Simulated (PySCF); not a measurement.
# C$_{8}$H$_{16}$O$_{2}$ (SMILES CC(=O)O[C@H](C)CC(C)C): what the fields show

Input

```
{"job": {"xc": "B3LYP", "basis": "6-31G*", "kind": "nmr", "pop": true}, "charge": 0, "multiplicity": 1}
C      3.053822    -1.045409    -1.086807
C      1.848610    -0.144716    -1.189985
O      1.257182     0.091010    -2.211750
O      1.523197     0.346346     0.004074
C      0.375488     1.205739     0.106549
C      0.820996     2.499406     0.779086
C     -0.711863     0.496949     0.916765
C     -1.215293    -0.812085     0.296543
C     -2.177062    -1.493829     1.268619
C     -1.903408    -0.579857    -1.046749
H      3.686838    -0.906382    -1.958476
H      2.713460    -2.079137    -1.074569
H      3.601955    -0.838546    -0.173296
H      0.021777     1.416647    -0.908666
H     -0.019528     3.182518     0.859571
H      1.205798     2.288783     1.773877
H      1.605519     2.975057     0.195574
H     -0.306659     0.285124     1.909054
H     -1.550292     1.186411     1.031897
H     -0.356746    -1.474775     0.139638
H     -2.513449    -2.446045     0.865509
H     -1.695210    -1.679065     2.226186
H     -3.049766    -0.866595     1.438403
H     -2.342379    -1.507944    -1.405933
H     -1.196755    -0.234619    -1.796473
H     -2.697278     0.157627    -0.945367
```

Launched as:

```sh
OMP_NUM_THREADS=1 python ens_run.py task.json out
```

Geometry: GFN2-xTB.

Level of theory: B3LYP/6-31G*, SCF density, gas phase, non-relativistic (PySCF).

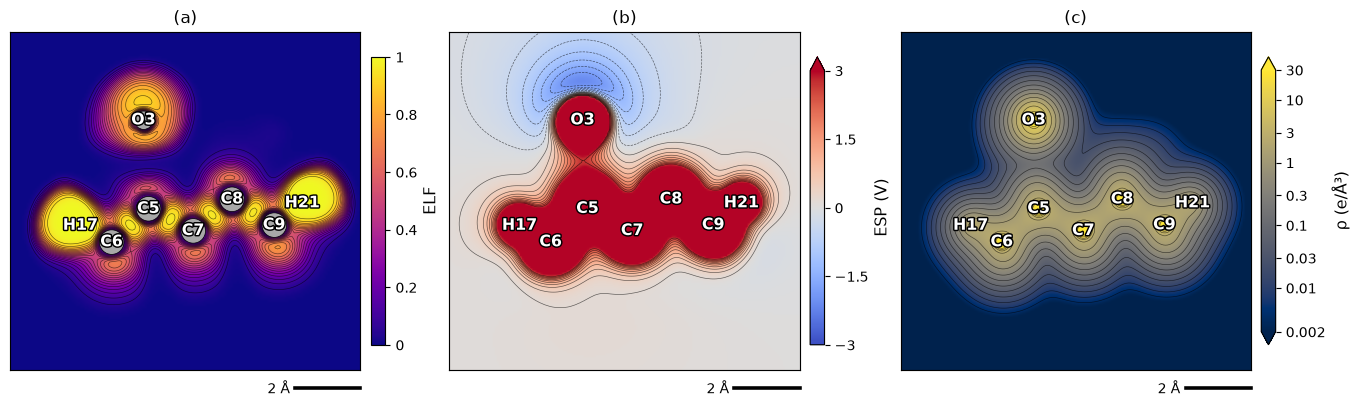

Figure 1. (a) electron localisation function; (b) molecular electrostatic potential; (c) total electron density on the plane of atoms C6, C5 and C7. Grey discs cover the atomic cores in the ELF map.

### Interpret the plot.

The section cuts through O, C and H sites.
C–C (1.52 Å): ρ at the midpoint is about 1.7 e/Å³; the ELF peaks at about 0.95 between the atoms (localised, covalent bonding).
C–H (1.09 Å): the density is about 2 e/Å³ at the midpoint; the ELF climbs to about 1 towards the hydrogen, as it does in any bond to H; an ordinary covalent bond to hydrogen.
The ELF also peaks beside O3, away from the bonds: lone-pair regions.
In this plane, outside the dense part of the molecule, the potential is most negative (−2.1 V) near O3.

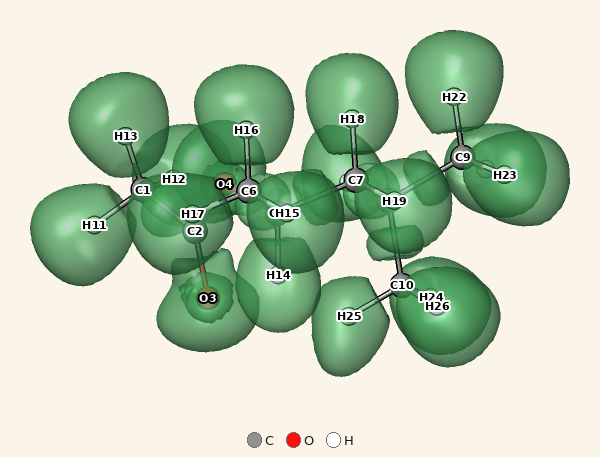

Figure 2. Isosurface of the electron localisation function at 0.75 (green), seen from one side. Only the valence region is drawn (cores and ρ < 0.01 e/Å³ removed).

### Where are the electrons localised?

The surface consists of six regions between bonded C–C atoms (shared pairs), 16 regions around hydrogen nuclei and two regions on O in which the atom's valence shell and bonds are merged. Profiles from the grid: C–O (1.20 Å): the ELF peaks at about 0.85 between the atoms; a multiple bond. C–C (1.51 Å): the ELF peaks at about 0.95 between the atoms; a covalent bond.

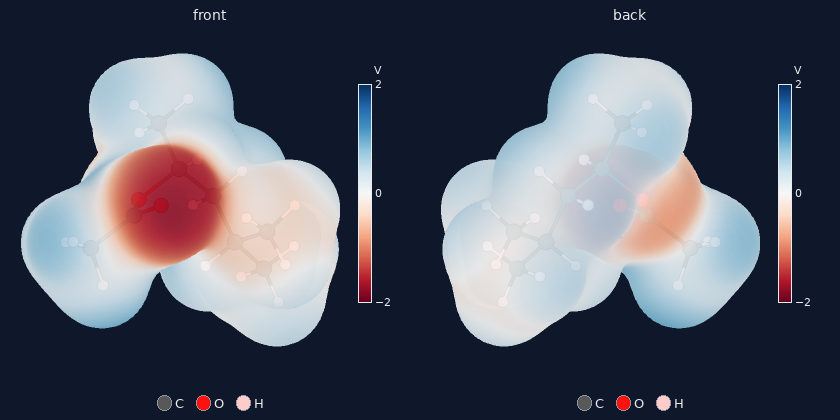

Figure 3. The electrostatic potential painted on the density surface at 0.002 e/bohr³, seen from the front and from behind; the colour scale runs from red (negative) to blue (positive).

### Which sites attract a positive test charge, and which a negative one?

A positive charge is drawn to the negative regions and a negative charge to the positive ones. The most negative region (about −1.7 V, or −39 kcal/mol for a unit charge) lies over O3, the most positive (about +0.9 V, or +21 kcal/mol for a unit charge) over H12. O3 is a likely acceptor of a hydrogen bond.

The B3LYP/6-31G* NMR shielding run behind this (26 atoms in its input) needed 35 s on one thread of Intel Xeon 6975P-C, with a peak memory of 0.87 GiB. The host was shared with other jobs.
